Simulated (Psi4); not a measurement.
# BH2 (boron dihydride): UM06-L/def2-TZVPPD

Aim: the vertical ionisation energy of BH2 (boron dihydride) at UM06-L/def2-TZVPPD, from 2 runs. 

The calculation is run with Psi4 1.11.

1 further run of the same task is left out (set aside as unsound or not needed).

## Step 1: The molecule

BH2 has 3 atoms, charge 0, and is taken as a doublet. SMILES: `[BH2]`. Geometry: relaxed at PBE0-D4/def2-TZVP.

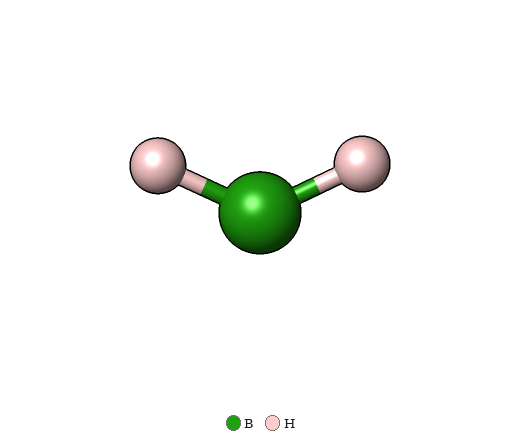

The structure, seen from a chosen angle (boron green, hydrogen pink).

## Step 2: Energy and forces at UM06-L/def2-TZVPPD

File calc.in:

```
memory 2200 MB

molecule mol {
  0 2
  B      0.265070    -0.167660     0.129730
  H      0.292070     1.014920     0.270850
  H     -0.557150    -0.847260    -0.400590
  units angstrom
  symmetry c1
}

set {
  basis                def2-TZVPPD
  reference            uks
  puream               true
  e_convergence        1e-09
  d_convergence        1e-08
  scf_type             pk
  dft_radial_points    99
  dft_spherical_points 590
  maxiter              100
}

E, wfn = gradient('m06-l', return_wfn=True)
oeprop(wfn, 'LOWDIN_CHARGES', 'MULLIKEN_CHARGES', 'DIPOLE')
```

Started as:

```console
$ psi4 -n 1 calc.in calc.out
```

calc.out:

```text
[...]
  Running in c1 symmetry.
[...]
  Nuclear repulsion =    4.687773207578663
[...]
  Multiplicity = 2
[...]
  Nalpha       = 4
  Nbeta        = 3
[...]
    Number of basis functions: 71
[...]
   @UKS iter   1:   -25.89507697534316   -4.15631e-01   3.41836e-03 ADIIS/DIIS
[...]
   @UKS iter  11:   -25.93839793826186   -1.55609e-12   4.80595e-09 DIIS
[...]
   @S^2 Observed:                7.531342007E-01
[...]
  @UKS Final Energy:   -25.93839793826186
   => Energetics <=
    Nuclear Repulsion Energy =              4.6877732075786627
    One-Electron Energy =                 -42.9472397868453655
    Two-Electron Energy =                  17.0629612120247032
    DFT Exchange-Correlation Energy =      -4.7418925710198661
    Empirical Dispersion Energy =           0.0000000000000000
    VV10 Nonlocal Energy =                  0.0000000000000000
    Total Energy =                        -25.9383979382618648
[...]
  -Total Gradient:
     Atom            X                  Y                   Z
    ------   -----------------  -----------------  -----------------
       1        0.001651401955    -0.000943189639     0.000000000378
       2        0.002057004559     0.005535409055    -0.000000000189
       3       -0.003724554070    -0.004582993309    -0.000000000189
[...]
 Multipole Moments:
 ------------------------------------------------------------------------------------
     Multipole            Electronic (a.u.)      Nuclear  (a.u.)        Total (a.u.)
 ------------------------------------------------------------------------------------
 L = 1.  Multiply by 2.5417464519 to convert [e a0] to [Debye]
 Dipole X            :          0.6432901           -0.7658046           -0.1225145
 Dipole Y            :         -0.3675574            0.4375592            0.0700018
 Dipole Z            :          0.0000000           -0.0000000            0.0000000
 Magnitude           :                                                    0.1411030
[...]
  Mulliken Charges: (a.u.)
   Center  Symbol    Alpha    Beta     Spin     Total
       1     B     3.18895  2.19811  0.99085 -0.38706
       2     H     0.40552  0.40095  0.00458  0.19353
       3     H     0.40552  0.40095  0.00458  0.19353
   Total alpha =  4.00000, Total beta =  3.00000, Total charge =  0.00000
  Lowdin Charges: (a.u.)
   Center  Symbol    Alpha    Beta     Spin     Total
       1     B     2.75161  1.94833  0.80328  0.30007
       2     H     0.62420  0.52584  0.09836 -0.15003
       3     H     0.62420  0.52584  0.09836 -0.15003
[...]
```

Wall time 41 s (1 thread of Intel Xeon at 2.50GHz (Skylake/Cascade Lake), shared host); peak memory 1.1 GiB.

## Step 3: The singlet cation

File bh2.xyz:

```xyz
3
BH2
B      0.265070    -0.167660     0.129730
H      0.292070     1.014920     0.270850
H     -0.557150    -0.847260    -0.400590
```

File job.py:

```python
import psi4

psi4.set_memory(2200000000)
psi4.set_num_threads(1)
psi4.core.set_output_file('psi4.out', False)

with open('bh2.xyz') as f:
    atoms = ''.join(f.readlines()[2:])
mol = psi4.geometry('1 1\n' + atoms + 'symmetry c1\nno_reorient\nno_com')

psi4.set_options({
    'basis': 'def2-TZVPPD',
    'puream': True,
    'e_convergence': 1e-09,
    'd_convergence': 1e-08,
    'scf_type': 'pk',
    'dft_radial_points': 99,
    'dft_spherical_points': 590,
})

energy_value, wavefunction = psi4.gradient("m06-l", molecule=mol, return_wfn=True)
psi4.oeprop(wavefunction, "MULLIKEN_CHARGES", "WIBERG_LOWDIN_INDICES", "DIPOLE", title="M06-L")
print('gradient / Eh bohr^-1')
print(energy_value.np.round(6))
print(f'energy = {wavefunction.energy():.10f} Eh')
```

Started as:

```console
$ python job.py
```

psi4.out:

```text
[...]
  Running in c1 symmetry.
[...]
  Nuclear repulsion =    4.687773207578664
[...]
  Multiplicity = 1
[...]
  Nalpha       = 3
  Nbeta        = 3
[...]
    Number of basis functions: 71
[...]
   @RKS iter   1:   -25.58417988718825   -1.04734e-01   2.00614e-03 DIIS/ADIIS
[...]
   @RKS iter   9:   -25.59836695907706   -3.78009e-12   1.74650e-09 DIIS
[...]
    Orbital Energies [Eh]
    ---------------------
    Doubly Occupied:
       1A     -7.127046     2A     -0.795647     3A     -0.679581
    Virtual:
       4A     -0.452959     5A     -0.418086     6A     -0.181236
       7A     -0.144291     8A     -0.142151     9A     -0.110159
      10A     -0.090907    11A     -0.081480    12A     -0.077545
      13A     -0.064958    14A     -0.063321    15A     -0.006944
      16A      0.015786    17A      0.027008    18A      0.083578
      19A      0.090425    20A      0.101417    21A      0.110389
      22A      0.146325    23A      0.172305    24A      0.234616
      25A      0.261298    26A      0.267457    27A      0.268222
[...]
  @RKS Final Energy:   -25.59836695907706
   => Energetics <=
    Nuclear Repulsion Energy =              4.6877732075786636
    One-Electron Energy =                 -40.4078727801691997
    Two-Electron Energy =                  14.5617386273716996
    DFT Exchange-Correlation Energy =      -4.4400060138582269
    Empirical Dispersion Energy =           0.0000000000000000
    VV10 Nonlocal Energy =                  0.0000000000000000
    Total Energy =                        -25.5983669590770617
[...]
  -Total Gradient:
     Atom            X                  Y                   Z
    ------   -----------------  -----------------  -----------------
       1        0.048156737034    -0.030459022254     0.023569111583
       2       -0.026688110614     0.009571359484    -0.013841081999
       3       -0.021514405941     0.020916618234    -0.009750435223
[...]
 Multipole Moments:
 ------------------------------------------------------------------------------------
     Multipole            Electronic (a.u.)      Nuclear  (a.u.)        Total (a.u.)
 ------------------------------------------------------------------------------------
 L = 1.  Multiply by 2.5417464519 to convert [e a0] to [Debye]
 Dipole X            :         -1.3965560            2.0036199            0.6070639
 Dipole Y            :          0.8833511           -1.2673259           -0.3839748
 Dipole Z            :         -0.6834892            0.9805978            0.2971086
 Magnitude           :                                                    0.7773266
[...]
  Mulliken Charges: (a.u.)
   Center  Symbol    Alpha    Beta     Spin     Total
       1     B     2.60589  2.60589  0.00000 -0.21178
       2     H     0.19705  0.19705  0.00000  0.60589
       3     H     0.19705  0.19705  0.00000  0.60589
   Total alpha =  3.00000, Total beta =  3.00000, Total charge =  1.00000
  Wiberg Bond Indices using Orthogonal Lowdin Orbitals:
[...]
```

Standard output:

```text
gradient / Eh bohr^-1
[[ 0.048157 -0.030459  0.023569]
 [-0.026688  0.009571 -0.013841]
 [-0.021514  0.020917 -0.00975 ]]
energy = -25.5983669591 Eh
```

It took 25 s on 1 thread of Intel Xeon at 2.50GHz (Skylake/Cascade Lake), shared host; peak memory 1.1 GiB.

## Step 4: What came out

At UM06-L/def2-TZVPPD:

| quantity | value |
| --- | --- |
| doublet BH2: total energy | -25.93840 Eh |
| doublet BH2: dipole moment | 0.36 D |
| doublet BH2: HOMO energy (highest over α and β) | -5.08 eV |
| doublet BH2: LUMO energy (lowest over α and β) | -2.61 eV |
| doublet BH2: ⟨S²⟩ | 0.753 |
| doublet BH2: largest force on an atom | 0.304 eV/Å |
| singlet cation: total energy | -25.59837 Eh |
| singlet cation: HOMO energy | -18.49 eV |
| singlet cation: LUMO energy | -12.33 eV |
| singlet cation: HOMO–LUMO gap | 6.17 eV |
| singlet cation: largest force on an atom | 3.171 eV/Å |
| vertical ionisation energy (to the singlet cation) | 9.253 eV |

In words: The vertical ionisation energy comes to 9.25 eV (893 kJ/mol). The largest force (doublet BH2) is 0.30 eV/Å: the shape isn't a stationary point for this species at this level. Only the singlet of the ionised species was computed; a triplet could lie lower. Mulliken charges (doublet BH2) run from -0.39 on B1 to +0.19 on H2; in a basis this large or diffuse they mean little.
